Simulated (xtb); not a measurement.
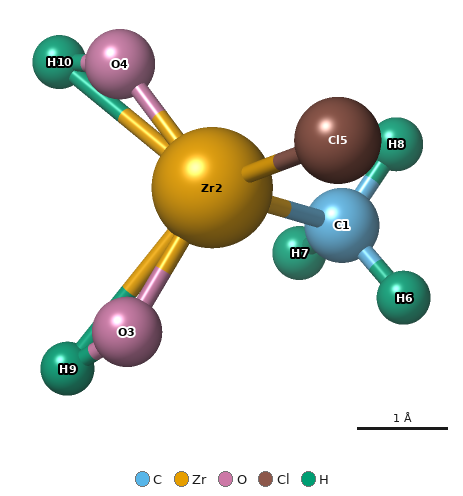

Fig. 1: The input geometry (ball-and-stick view, seen at a tilt; atoms are numbered from 1 in the order of the input). Sticks mark near contacts.

Frequency calculation of CH$_{5}$ClO$_{2}$Zr (part 1 of 2)

CH$_{5}$ClO$_{2}$Zr, computed with GFN2-xTB (xtb 6.7.1 later snapshot).

The geometry was optimised with GFN2-xTB.

## Input file (struc.xyz)
```
10
start
C     -0.37107400     1.31973700    -0.46445000
Zr     0.65540600    -0.46622100     0.37673500
O      0.61745500    -1.64792800    -1.06899400
O     -0.52050100    -0.98128700     1.73318700
Cl     2.68895800     0.40069100     0.99675200
H      0.23877300     1.73576700    -1.28620500
H     -1.37961000     1.11298200    -0.85644100
H     -0.45859200     2.09390400     0.31858500
H     -0.08347000    -2.16619000    -1.47898800
H     -1.38735500    -1.40145600     1.72982900
```

## File .CHRG
```
0
```

## File .UHF
```
0
```

## File input.inp
```
$symmetry
   desy=0.01
$end
```

Launch command:
```bash
xtb struc.xyz --hess -I input.inp > out.txt 2> xtb.err
```

## Log
```
* xtb version 6.7.1
   ID    Z sym.   atoms
    1    6 C      1
    2   40 Zr     2
    3    8 O      3, 4
    4   17 Cl     5
    5    1 H      6-10

           -------------------------------------------------
          |                Calculation Setup                |
           -------------------------------------------------

          program call               : xtb struc.xyz --hess -I input.inp
          coordinate file            : struc.xyz
          omp threads                :                     1

           -------------------------------------------------
          |                 G F N 2 - x T B                 |
           -------------------------------------------------

      * Hamiltonian:
        H0-scaling (s, p, d)           1.850000    2.230000    2.230000
        zeta-weighting                 0.500000
      * Dispersion:
        s8                             2.700000
        a1                             0.520000
        a2                             5.000000
        s9                             5.000000
      * Repulsion:
        kExp                           1.500000    1.000000
        rExp                           1.000000
      * Coulomb:
        alpha                          2.000000
        third order                    shell-resolved
        anisotropic                    true
        a3                             3.000000
        a5                             4.000000
        cn-shift                       1.200000
        cn-exp                         4.000000
        max-rad                        5.000000

          ...................................................
          :                      SETUP                      :
          :.................................................:
          :  # basis functions                  37          :
          :  # atomic orbitals                  35          :
          :  # shells                           17          :
          :  # electrons                        32          :
          :  max. iterations                   250          :
          :  Hamiltonian                  GFN2-xTB          :
          :  restarted?                      false          :
          :  GBSA solvation                  false          :
          :  PC potential                    false          :
          :  electronic temp.          300.0000000     K    :
          :  accuracy                    1.0000000          :
          :  -> integral cutoff          0.2500000E+02      :
          :  -> integral neglect         0.1000000E-07      :
          :  -> SCF convergence          0.1000000E-05 Eh   :
          :  -> wf. convergence          0.1000000E-03 e    :
          :  Broyden damping             0.4000000          :
          :  net charge                          0          :
          :  unpaired electrons                  0          :
          ...................................................

 iter      E             dE          RMSdq      gap      omega  full diag
   1    -18.9679321 -0.189679E+02  0.104E+01    1.72       0.0  T
   2    -19.1633805 -0.195448E+00  0.551E+00    4.23       1.0  T
   3    -19.2116841 -0.483036E-01  0.377E+00    3.09       1.0  T
   4    -19.2055520  0.613208E-02  0.251E+00    2.68       1.0  T
   5    -19.2132541 -0.770211E-02  0.597E-01    3.06       1.0  T
   6    -19.2132924 -0.382794E-04  0.321E-01    3.07       1.0  T
   7    -19.2133194 -0.269395E-04  0.829E-02    3.10       1.0  T
   8    -19.2133369 -0.174996E-04  0.557E-02    3.09       1.0  T
   9    -19.2133415 -0.459711E-05  0.315E-02    3.09       1.0  T
  10    -19.2133429 -0.143420E-05  0.275E-02    3.08       1.2  T
  11    -19.2133435 -0.584846E-06  0.455E-03    3.08       7.0  T
  12    -19.2133435 -0.662768E-08  0.214E-03    3.08      14.8  T
  13    -19.2133435 -0.103727E-07  0.400E-04    3.08      79.1  T
  14    -19.2133435 -0.264713E-09  0.327E-04    3.08      96.6  T

   *** convergence criteria satisfied after 14 iterations ***

         #    Occupation            Energy/Eh            Energy/eV
      -------------------------------------------------------------
         1        2.0000           -1.0579675             -28.7888
       ...           ...                  ...                  ...
        10        2.0000           -0.4505432             -12.2599
        11        2.0000           -0.4409232             -11.9981
        12        2.0000           -0.4358094             -11.8590
        13        2.0000           -0.4280476             -11.6478
        14        2.0000           -0.4150240             -11.2934
        15        2.0000           -0.4140881             -11.2679
        16        2.0000           -0.3807209             -10.3599 (HOMO)
        17                         -0.2674306              -7.2772 (LUMO)
        18                         -0.2604049              -7.0860
        19                         -0.2399583              -6.5296
        20                         -0.2177095              -5.9242
        21                         -0.2013812              -5.4799
       ...                                ...                  ...
        35                          0.9347963              25.4371
      -------------------------------------------------------------
                  HL-Gap            0.1132902 Eh            3.0828 eV
             Fermi-level           -0.3240758 Eh           -8.8186 eV

 SCC (total)                   0 d,  0 h,  0 min,  0.006 sec
 SCC setup                      ...        0 min,  0.000 sec (  0.984%)
 Dispersion                     ...        0 min,  0.000 sec (  0.444%)
 classical contributions        ...        0 min,  0.000 sec (  0.099%)
 integral evaluation            ...        0 min,  0.001 sec ( 12.650%)
 iterations                     ...        0 min,  0.003 sec ( 62.481%)
 molecular gradient             ...        0 min,  0.001 sec ( 22.233%)
 printout                       ...        0 min,  0.000 sec (  0.966%)

         :::::::::::::::::::::::::::::::::::::::::::::::::::::
         ::                     SUMMARY                     ::
         :::::::::::::::::::::::::::::::::::::::::::::::::::::
         :: total energy             -19.092925652418 Eh    ::
         :: gradient norm              0.000055217040 Eh/a0 ::
         :: HOMO-LUMO gap              3.082783454555 eV    ::
         ::.................................................::
         :: SCC energy               -19.213326113930 Eh    ::
         :: -> isotropic ES            0.109985054634 Eh    ::
         :: -> anisotropic ES         -0.005009414277 Eh    ::
         :: -> anisotropic XC         -0.006258684657 Eh    ::
         :: -> dispersion             -0.004832507992 Eh    ::
         :: repulsion energy           0.120400461512 Eh    ::
         :: add. restraining           0.000000000000 Eh    ::
         :: total charge               0.000000000000 e     ::
         :::::::::::::::::::::::::::::::::::::::::::::::::::::

           -------------------------------------------------
          |                Numerical Hessian                |
           -------------------------------------------------
step length          :   0.00500
SCC accuracy         :   0.30000
Hessian scale factor :   1.00000
frozen atoms in %    :   0.00000    0
RMS gradient         :   0.00005
estimated CPU  time      0.00 min

writing file <hessian>, containing the non-mass-weighted Hessian matrix in atomic units (Eₕ/Bohr²).

 projected vibrational frequencies (cm⁻¹)
eigval :       -0.00    -0.00    -0.00    -0.00     0.00     0.00
eigval :       57.57    94.10    95.70   100.04   114.11   116.43
eigval :      189.79   273.69   328.03   346.69   401.05   468.13
eigval :      538.71   541.29   570.53   582.16  1195.47  1460.29
eigval :     1461.94  2850.12  2853.30  2883.26  3572.74  3574.15
           -------------------------------------------------
          |                Property Printout                |
           -------------------------------------------------

    * Orbital Energies and Occupations

         #    Occupation            Energy/Eh            Energy/eV
      -------------------------------------------------------------
         1        2.0000           -1.0579681             -28.7888
       ...           ...                  ...                  ...
         4        2.0000           -0.6229027             -16.9500
         5        2.0000           -0.5585395             -15.1986
         6        2.0000           -0.5367887             -14.6068
         7        2.0000           -0.4737818             -12.8923
         8        2.0000           -0.4720661             -12.8456
         9        2.0000           -0.4674053             -12.7187
        10        2.0000           -0.4505430             -12.2599
        11        2.0000           -0.4409227             -11.9981
        12        2.0000           -0.4358090             -11.8590
        13        2.0000           -0.4280476             -11.6478
        14        2.0000           -0.4150241             -11.2934
        15        2.0000           -0.4140882             -11.2679
        16        2.0000           -0.3807217             -10.3600 (HOMO)
        17                         -0.2674298              -7.2771 (LUMO)
        18                         -0.2604039              -7.0860
        19                         -0.2399576              -6.5296
        20                         -0.2177092              -5.9242
        21                         -0.2013804              -5.4798
        22                          0.0079108               0.2153
        23                          0.0702120               1.9106
        24                          0.0704855               1.9180
        25                          0.0723909               1.9699
        26                          0.0745025               2.0273
        27                          0.0831057               2.2614
       ...                                ...                  ...
        35                          0.9347972              25.4371
      -------------------------------------------------------------
                  HL-Gap            0.1132919 Eh            3.0828 eV
             Fermi-level           -0.3240757 Eh           -8.8185 eV

     #   Z          covCN         q      C6AA      α(0)
     1   6          3.572    -0.297    27.663     7.649
     2  40          3.056     1.135   100.455    24.117
     3   8          1.507    -0.647    26.437     6.934
     4   8          1.507    -0.647    26.437     6.934
     5  17          0.734    -0.408   112.171    16.200
     6   1          0.930     0.086     1.918     2.165
     7   1          0.926     0.080     1.975     2.198
     8   1          0.930     0.086     1.918     2.166
     9   1          0.853     0.305     0.698     1.309
    10   1          0.853     0.305     0.698     1.309
```

Time and hardware: the xtb run behind this (10 atoms in its input) took 0.23 s (wall time) on one thread of Arm Neoverse V2. The host was shared with other jobs.
